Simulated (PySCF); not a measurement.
CH6AlN: NMR shielding calculation

System: CH6AlN, SMILES C[NH][AlH2].
Method: GIAO PBE0/LANL2DZ NMR shielding, non-relativistic, gas phase (PySCF 2.14.0).

Some settings of this run were made unusual or wrong on purpose. The geometry comes from this level: GFN2-xTB. Figures and captions count atoms from 1; the log counts them from 0 in places.

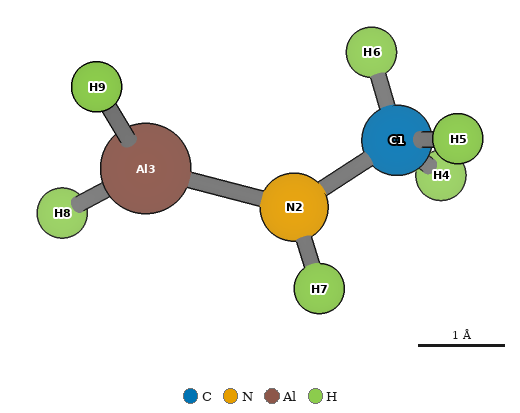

*The input geometry (ball-and-stick view, seen at a tilt; atoms are numbered from 1 in the order of the input). Sticks mark near contacts.*

### What the run reported

- outcome: converged
- total energy: −98.303545 hartree
- HOMO: −5.97 eV
- LUMO: −1.29 eV
- dipole moment: 1.13 D
- hardware: 1 CPU thread, shared host
- wall time: 1.1 s
- peak memory: 0.43 GiB

Some settings of this run were drawn to be unusual or wrong. It converged; results that depend on the unusual settings are not reference values.

### The input
```
{"job": {"kind": "nmr", "xc": "PBE0", "basis": "LANL2DZ", "pop": false, "scf": {"max_cycle": 5, "conv": 0.001}}, "charge": 0, "multiplicity": 1}
C     -1.237162    -0.450951     0.025844
N     -0.114153     0.434989    -0.291141
Al     1.618041     0.338289     0.125826
H     -1.673203    -0.881453    -0.880688
H     -2.023787     0.079760     0.569680
H     -0.875435    -1.264154     0.654184
H     -0.469111     1.205604    -0.854120
H      2.671038    -0.014735    -0.943139
H      2.117333     0.558646     1.568375
```

The first line tells a small driver script what to run in PySCF; the rest is the geometry in Å.

Run as:
```bash
OMP_NUM_THREADS=1 python <driver script> task.json out
```

### Output
```
final grid: 66328 points
cycle   1  E = -98.2526434398  dE = -7.791e-01  |g| = 4.165e-01  |ddm| = 2.916e+00
cycle   2  E = -98.2058917874  dE =  4.675e-02  |g| = 6.223e-01  |ddm| = 9.551e-01
cycle   3  E = -98.3027788820  dE = -9.689e-02  |g| = 5.320e-02  |ddm| = 5.816e-01
cycle   4  E = -98.3035450741  dE = -7.662e-04  |g| = 1.810e-02  |ddm| = 7.344e-02
converged SCF energy = -98.3035450741

GIAO shielding tensors (ppm)
atom      isotropic    diamagn.    paramagn.     s11        s22        s33       span
  0 C      164.142     248.095     -83.953    138.167    162.439    191.818     53.651
  1 N      251.243     320.065     -68.823    205.310    236.136    312.282    106.972
  2 Al         nan         nan         nan        nan        nan        nan        nan
  3 H       29.978      29.512       0.466     24.997     28.331     36.607     11.610
  4 H       29.993      29.498       0.495     24.892     28.340     36.747     11.855
  5 H       30.509      30.074       0.435     26.171     29.072     36.285     10.114
  6 H       34.130      31.557       2.573     24.820     31.885     45.685     20.865
  7 H       27.120      29.014      -1.894     25.688     26.191     29.481      3.792
  8 H       27.064      29.171      -2.107     25.944     26.144     29.105      3.161
```

Hardware used: one thread of Arm Neoverse V2. The machine was shared with other jobs.
